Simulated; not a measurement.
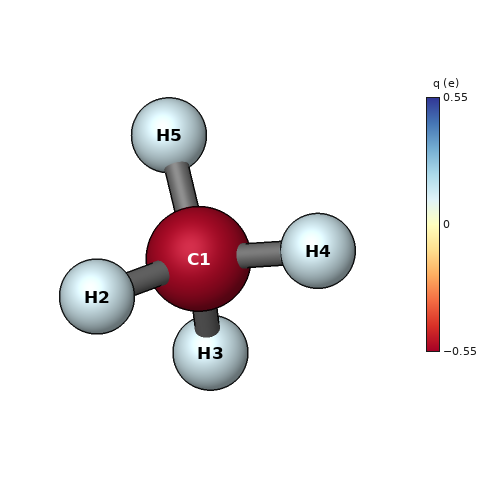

Atoms are coloured by their Mulliken charges. The computed structure is the end point of a PBE0-D4/def2-TZVP optimisation. No frequency run is at hand to confirm it as a minimum. Properties computed with RKS PBE0-D4/def2-TZVP.

Give the Mulliken charges atom by atom.

| atom | value (e) |
| --- | --- |
| C1 | −0.53 |
| H2 | 0.13 |
| H3 | 0.13 |
| H4 | 0.13 |
| H5 | 0.13 |

Mulliken values depend strongly on the basis set and can even reverse the polarity of a bond.

Timing: the PBE0-D4/def2-TZVP relaxation behind this (5 atoms in its input) took 1.1 s of wall time on 2 threads of Intel Xeon 6975P-C. The host was shared, so the time is rough. The program was a development build.
